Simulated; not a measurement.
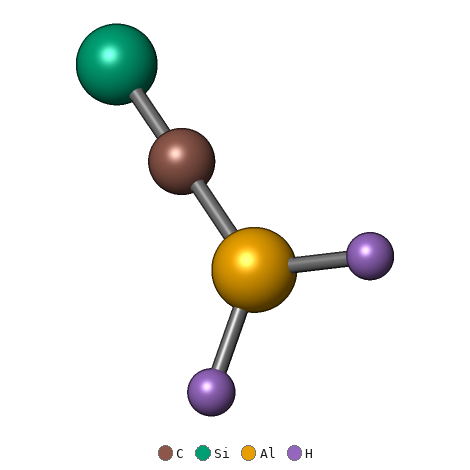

Charge −1, singlet. The computed structure is the end point of a PBE0-D4/def2-TZVPD optimisation. No frequency run is at hand to confirm it as a minimum. Properties computed with RKS PBE0-D4/def2-TZVPPD.

Predict the main results.

The species is CH₂AlSi⁻.
- HOMO energy (Kohn–Sham orbital): −1.14 eV

Time and hardware: the PBE0-D4/def2-TZVPPD run behind this (5 atoms in its input) took 2.1 s of wall time on 2 threads of Arm Neoverse V1. The host was shared, and the program was a development build.
